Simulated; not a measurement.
# CH5AlO: geometry optimisation

Aim: relax CH5AlO at this level.

Computed with an electronic-structure code. Level: RKS wB97X-V/def2-TZVP.

**1. The starting structure**

SMILES `C[O][AlH2]`, 8 atoms, charge 0, spin multiplicity 1.

Atoms are counted from 1 here; the program's logs count them from 0.

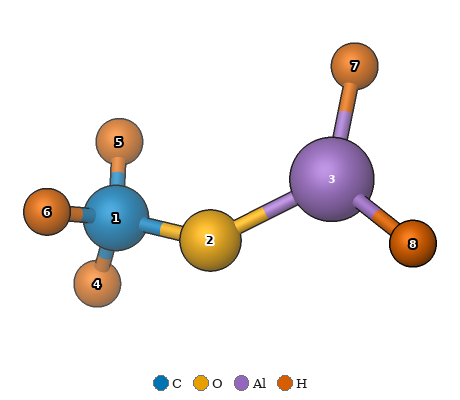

Start geometry, drawn with carbon blue, oxygen amber, aluminium purple, hydrogen orange; atoms are numbered from 1 in the order of the file.

Coordinates:

```xyz
8
CH5AlO
C    -0.46819    1.09987   -0.43064
O    -0.54900   -0.24593   -0.04726
Al    0.53541   -1.44628    0.52394
H    -0.83886    1.22961   -1.47260
H     0.56807    1.51307   -0.38825
H    -1.10802    1.73193    0.22622
H     2.07962   -1.07601    0.72086
H    -0.12683   -2.86347    0.81183
```

**2. Relaxation**

input.yaml

```yaml
crystal:
  periodic: [false, false, false]
  atoms:
    - { symbol: C, position_ang: [-0.46819, 1.099869, -0.430637] }
    - { symbol: O, position_ang: [-0.549002, -0.245927, -0.047256] }
    - { symbol: Al, position_ang: [0.535415, -1.446281, 0.52394] }
    - { symbol: H, position_ang: [-0.838862, 1.229614, -1.472603] }
    - { symbol: H, position_ang: [0.568075, 1.513074, -0.38825] }
    - { symbol: H, position_ang: [-1.108023, 1.731928, 0.226219] }
    - { symbol: H, position_ang: [2.079622, -1.076007, 0.72086] }
    - { symbol: H, position_ang: [-0.126834, -2.86347, 0.811827] }
basis:
  gaussian: { orbitals: def2-TZVP }
hamiltonian:
  xc: { name: wB97X-V }
output:
  forces: true
relax:
  f_tol: 0.003
  max_steps: 120
```

Started as:

```bash
dft run input.yaml --threads 1 --pin off --max-ram 2560MiB --backend cpu --events-out ev --progress --plain --runs-dir out
```

Output:

```text
Warning: RAYON_NUM_THREADS=1 ignored (pool sized by the plan → 1); use --threads N
The last accepted step is kept in <dir> (removed where the run ends without a failure and the disk answers)
Engine: dft, x86_64-unknown-linux-gnu
Functional definition: wB97X-V
  parameter omega = 0.3/bohr
  parameter cx = 0.167
  parameter cx1 = 0.603
  parameter cx2 = 1.194
  parameter css0 = 0.556
  parameter css1 = -0.257
  parameter cos0 = 1.219
  parameter cos1 = -1.850
  parameter b = 6.0
  parameter c = 0.01
  exchange = spin_sum(e_x_unif_sr(omega)*poly(b97_u_x, 1 - cx, cx1, cx2)) + cx*exact_x_sr(omega) + exact_x_lr(omega)
  correlation = spin_sum(e_c_pw_same_spin*poly(b97_u_same, css0, css1))
      + integral(e_c_pw_opposite_spin*poly(b97_u_opposite, cos0, cos1)) + vv10(b, c)
810 factors; their error is unknown
269 factors; integrals over basis functions are off by at most 1.9e-6 eV
mean field evaluation 1: about -9758.4265 eV, gradient 4.7e1 eV
mean field evaluation 2: about -9756.7791 eV, gradient 5.9e1 eV
mean field evaluation 4: about -9762.4555 eV, gradient 1.7e0 eV
mean field evaluation 8: about -9762.4686 eV, gradient 4.7e-2 eV
mean field evaluation 16: about -9762.4699 eV, gradient 1.3e-5 eV
mean field -9762.46994204 eV, -358.7641531301 hartree, gradient 1.3e-5 eV, S^2 0.000000; 0 other end points of the search recorded, 0 dependent functions left out
the calculation of the forces begins
reference -9762.46993982 eV, -358.7641530486 hartree; 16, 16 occupied and 113, 113 virtual orbitals, 810 factors
relax step   1: F+E_penalty+E_count = -9762.46994204 eV  Δ(F+E_penalty+E_count) = +0.000e0 eV  max|allowed force component| = 6.946e-1 eV/Å  Δτ_max = 0.0000 Å  (28 SCF iters, accepted)
these checks for a lower state are left out or cut short: starts, cluster_reference, orbital_swaps, neighbouring_geometries, increment
810 factors; their error is unknown
269 factors; integrals over basis functions are off by at most 1.8e-6 eV
mean field -9762.49828810 eV, -358.7651948288 hartree, gradient 7.8e-6 eV, S^2 0.000000; 0 other end points of the search recorded, 0 dependent functions left out
the calculation of the forces begins
reference -9762.49828590 eV, -358.7651947476 hartree; 16, 16 occupied and 113, 113 virtual orbitals, 810 factors
relax step   2: F+E_penalty+E_count = -9762.49828810 eV  Δ(F+E_penalty+E_count) = -2.835e-2 eV  max|allowed force component| = 3.929e-1 eV/Å  Δτ_max = 0.0300 Å  (33 SCF iters, accepted)
these checks for a lower state are left out or cut short: starts, cluster_reference, orbital_swaps, neighbouring_geometries, increment
810 factors; their error is unknown
269 factors; integrals over basis functions are off by at most 1.8e-6 eV
mean field -9762.50412486 eV, -358.7654093255 hartree, gradient 7.7e-6 eV, S^2 0.000000; 0 other end points of the search recorded, 0 dependent functions left out
the calculation of the forces begins
reference -9762.50412265 eV, -358.7654092445 hartree; 16, 16 occupied and 113, 113 virtual orbitals, 810 factors
relax step   3: F+E_penalty+E_count = -9762.50412486 eV  Δ(F+E_penalty+E_count) = -5.837e-3 eV  max|allowed force component| = 8.415e-2 eV/Å  Δτ_max = 0.0266 Å  (32 SCF iters, accepted)
these checks for a lower state are left out or cut short: starts, cluster_reference, orbital_swaps, neighbouring_geometries, increment
810 factors; their error is unknown
269 factors; integrals over basis functions are off by at most 1.8e-6 eV
mean field evaluation 32: about -9762.4906 eV, gradient 1.4e0 eV
mean field -9762.50480368 eV, -358.7654342719 hartree, gradient 7.7e-6 eV, S^2 0.000000; 0 other end points of the search recorded, 0 dependent functions left out
the calculation of the forces begins
reference -9762.50480148 eV, -358.7654341910 hartree; 16, 16 occupied and 113, 113 virtual orbitals, 810 factors
relax step   4: F+E_penalty+E_count = -9762.50480368 eV  Δ(F+E_penalty+E_count) = -6.788e-4 eV  max|allowed force component| = 3.031e-2 eV/Å  Δτ_max = 0.0261 Å  (32 SCF iters, accepted)
these checks for a lower state are left out or cut short: starts, cluster_reference, orbital_swaps, neighbouring_geometries, increment
810 factors; their error is unknown
269 factors; integrals over basis functions are off by at most 1.8e-6 eV
mean field -9762.50482427 eV, -358.7654350286 hartree, gradient 7.8e-6 eV, S^2 0.000000; 0 other end points of the search recorded, 0 dependent functions left out
the calculation of the forces begins
reference -9762.50482207 eV, -358.7654349478 hartree; 16, 16 occupied and 113, 113 virtual orbitals, 810 factors
relax step   5: F+E_penalty+E_count = -9762.50482427 eV  Δ(F+E_penalty+E_count) = -2.059e-5 eV  max|allowed force component| = 2.399e-2 eV/Å  Δτ_max = 0.0242 Å  (33 SCF iters, accepted)
these checks for a lower state are left out or cut short: starts, cluster_reference, orbital_swaps, neighbouring_geometries, increment
810 factors; their error is unknown
269 factors; integrals over basis functions are off by at most 1.8e-6 eV
mean field -9762.50491313 eV, -358.7654382941 hartree, gradient 7.8e-6 eV, S^2 0.000000; 0 other end points of the search recorded, 0 dependent functions left out
the calculation of the forces begins
reference -9762.50491093 eV, -358.7654382132 hartree; 16, 16 occupied and 113, 113 virtual orbitals, 810 factors
relax step   6: F+E_penalty+E_count = -9762.50491313 eV  Δ(F+E_penalty+E_count) = -8.886e-5 eV  max|allowed force component| = 6.293e-4 eV/Å  Δτ_max = 0.0089 Å  (34 SCF iters, accepted)
810 factors; their error is unknown
269 factors; integrals over basis functions are off by at most 1.8e-6 eV
mean field evaluation 64: about -9762.5049 eV, gradient 3.5e-2 eV
mean field -9762.50491313 eV, -358.7654382941 hartree, gradient 4.9e-5 eV, S^2 0.000000; 1 other end points of the search recorded, 0 dependent functions left out
the calculation of the forces begins
reference -9762.50491093 eV, -358.7654382132 hartree; 16, 16 occupied and 113, 113 virtual orbitals, 810 factors
Total energy: -9762.50491093 eV, -358.7654382132 hartree
Atom 0 at    -0.459004     1.093121    -0.423745 Å, force    -0.000166    -0.000299     0.000141 eV/Å
Atom 1 at    -0.587071    -0.255370    -0.043421 Å, force     0.000064     0.000483     0.000160 eV/Å
Atom 2 at     0.502962    -1.421933     0.507875 Å, force     0.000303     0.000200    -0.000247 eV/Å
Atom 3 at    -0.790096     1.220674    -1.460099 Å, force     0.000083    -0.000416    -0.000187 eV/Å
Atom 4 at     0.576708     1.450830    -0.346039 Å, force    -0.000086     0.000209     0.000156 eV/Å
Atom 5 at    -1.088806     1.721762     0.215097 Å, force    -0.000352    -0.000170     0.000027 eV/Å
Atom 6 at     2.025314    -1.020101     0.669034 Å, force     0.000629    -0.000536     0.000072 eV/Å
Atom 7 at    -0.087806    -2.846183     0.825398 Å, force    -0.000476     0.000528    -0.000122 eV/Å
Dipole moment:     0.102714     0.169958    -0.031821 e Å
```

Run time: 2.5 min. Hardware: 1 thread of AMD EPYC (Zen 3), shared host; peak memory 0.29 GiB.

Step by step:

```tsv
step	energy from step 1 (eV)	largest force component (eV/Å)
1	0.0000	0.6946
2	-0.0283	0.3929
3	-0.0342	0.0841
4	-0.0349	0.0303
5	-0.0349	0.0240
6	-0.0350	0.0006
```

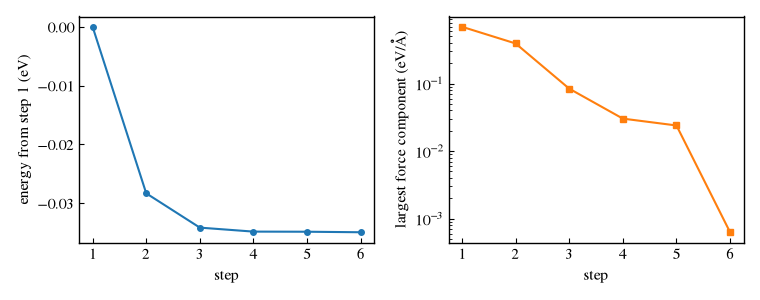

Energy and force, step by step.

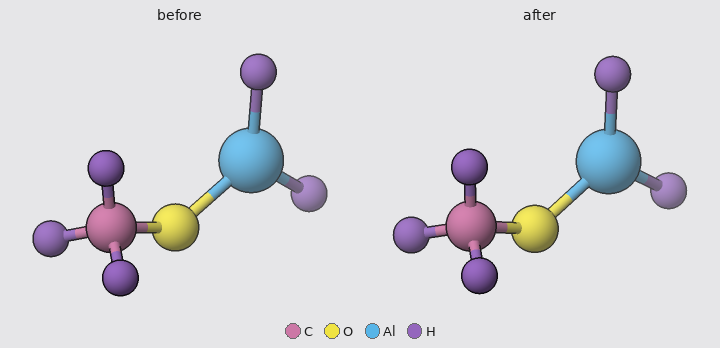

Before and after, at one scale.

Distances of close pairs at the start and the end, largest changes first:

```tsv
bond	before (Å)	after (Å)	change (Å)
O2–Al3	1.716	1.689	-0.026
C1–H6	1.114	1.095	-0.018
C1–H4	1.114	1.095	-0.018
C1–H5	1.116	1.098	-0.018
Al3–H7	1.600	1.583	-0.017
Al3–H8	1.591	1.574	-0.016
C1–O2	1.402	1.407	+0.005
```

**3. Summary of results**

| quantity | value |
| --- | --- |
| energy gained | 0.0350 eV |
| root mean square move | 0.054 Å |
| dipole moment | 0.97 D |

What this shows: Bond lengths: C1–O2 1.407 Å, C1–H4 1.095 Å, C1–H5 1.098 Å, C1–H6 1.095 Å, O2–Al3 1.689 Å, Al3–H7 1.583 Å, Al3–H8 1.574 Å. Angles: O2–C1–H4 109.9°, O2–C1–H5 112.3°, O2–C1–H6 109.9°, H4–C1–H5 108.3°, H4–C1–H6 108.1°, H5–C1–H6 108.3°, C1–O2–Al3 133.7°, O2–Al3–H7 118.6°, O2–Al3–H8 116.6°, H7–Al3–H8 124.8°. No frequencies were computed here.
